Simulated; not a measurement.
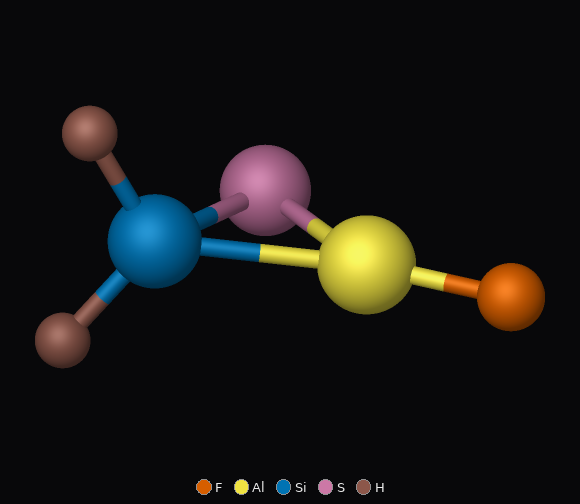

The structure as it stands in the input.

Input:

```yaml
crystal:
  periodic: [false, false, false]
  atoms:
    - {symbol: F, position_ang: [-0.301951, -2.925431, 0.620876]}
    - {symbol: Al, position_ang: [-0.235288, -1.339744, 0.216118]}
    - {symbol: Si, position_ang: [0.432768, 0.854427, 0.012993]}
    - {symbol: S, position_ang: [-1.422093, 0.058739, -0.914031]}
    - {symbol: H, position_ang: [1.404038, 1.362860, -0.989716]}
    - {symbol: H, position_ang: [0.164624, 1.925048, 1.007560]}
basis:
  gaussian: {orbitals: "6-31G*"}
hamiltonian: {xc: {name: revPBE}, dispersion: d4}
md: {timestep: 2 fs, n_steps: 30, ensemble: nvt_nose_hoover, temperature: 1000, initial_velocities: maxwell_boltzmann, seed: 486}
```

It was started with:

```sh
dft run in.yaml --threads 2 --pin off --events-out ev --progress --plain --max-ram 4352MiB
```

Result (its end):

```
mean field -28054.50510432 eV, -1030.9840465574 hartree, gradient 1.0e-5 eV, S^2 0.000000; 1 other end points of the search recorded, 0 dependent functions left out
the calculation of the forces begins
reference -28054.50515799 eV, -1030.9840485297 hartree; 27, 27 occupied and 49, 49 virtual orbitals, 832 factors
md step    30: t =    60.00 fs  T =   858.7 K  F+E_penalty+E_count = -28054.87510719 eV  E_kin = 0.443992 eV  conserved = -28054.47941704 eV  (27 SCF iters, 7 dispersion substeps)
Total energy: -28054.87516086 eV, -1030.9976458841 hartree
Atom 0 at    -0.317843    -2.924346     0.715569 Å, force     0.031553     0.444007    -0.346866 eV/Å
Atom 1 at    -0.210837    -1.355439     0.098701 Å, force     0.421085    -1.016500     1.125058 eV/Å
Atom 2 at     0.423033     0.875150     0.055108 Å, force     0.558900    -0.990137    -0.367564 eV/Å
Atom 3 at    -1.431720     0.053760    -0.908728 Å, force    -0.779867     0.677305    -0.685915 eV/Å
Atom 4 at     1.478925     1.254356    -0.905620 Å, force     0.198086     0.176574    -0.484338 eV/Å
Atom 5 at     0.312195     2.014188     0.939582 Å, force    -0.429757     0.708751     0.759626 eV/Å
Dipole moment:     0.255812     0.060005     0.045803 e Å
```

Self-consistency was reached.

The run behind this (6 atoms in its input) took 34 s on 2 threads of Arm Neoverse V2. The host was shared with other jobs. The program was a development build.
